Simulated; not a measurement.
The Fm⁴⁺ ion in the configuration [Rn] 5f9 6d1 (high spin). Method: non-relativistic Kohn-Sham, PBE, spin-polarised, spherical densities, point nucleus; computed with the in-house radial solver.

Wanted: the radial spin density.

The curve integrates to 6 unpaired electrons, held by 5f (+5) and 6d (+1). Its largest value, 6.61 electrons/bohr, lies near r = 0.77 bohr. Regions of the opposite sign are negligible. At the nucleus the spin density is −1.24 bohr⁻³.

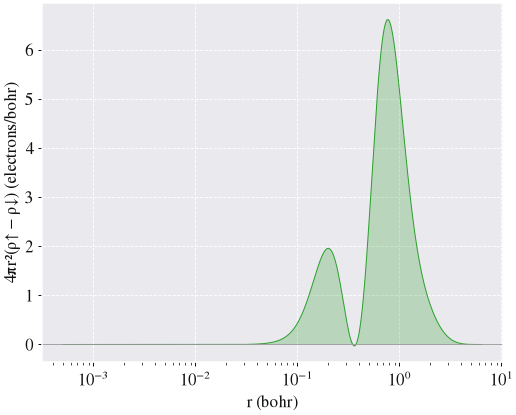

The run behind this needed 0.2 s (wall time) on one thread (processor not recorded).
